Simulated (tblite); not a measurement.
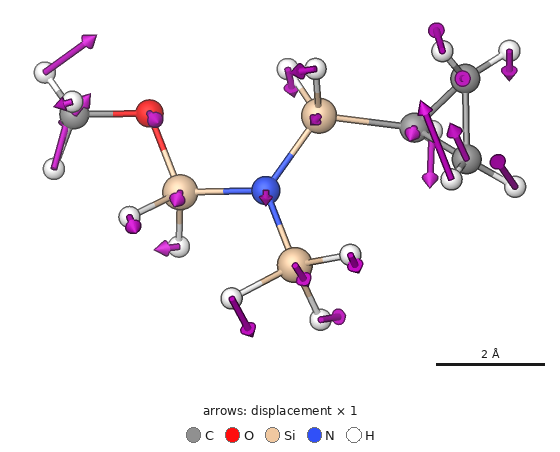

A relaxation of C4H15NOSi3. The starting structure is drawn; purple arrows show the displacements, at their true length. The two geometries are superimposed by the best rigid fit.

Style: ball-and-stick. Shown at a tilt.

Theory: tblite 0.8.0, GFN2-xTB geometry optimisation, gas phase. 

Atoms of which element are displaced furthest, and by how much?

Answer. Hydrogen: up to 1.66 Å, against 0.97 Å for carbon.

Describe the change and its energy.

Answer. Over 248 geometry steps the energy falls by 24.3 kcal/mol. An H atom moves most after the best rigid fit: 1.66 Å. By element the largest moves are H 1.66 Å, C 0.97 Å, O 0.80 Å, Si 0.73 Å, N 0.33 Å. Among the contacts that change: O–Si 1.686 → 1.618 Å, C–H 1.131 → 1.083 Å, C–Si 1.832 → 1.876 Å, N–Si 1.757 → 1.724 Å. Among the angles between lasting bonds that change: C–O–Si 104.8° → 125.7°, O–Si–N 116.2° → 101.2°, N–Si–C 119.0° → 108.2°. Among other motions, torsion angles change about C–Si by about 40°, N–Si by about 40°, O–Si by about 35°. The run took 5.3 s on 1 thread of Arm Neoverse N1, on a shared host.
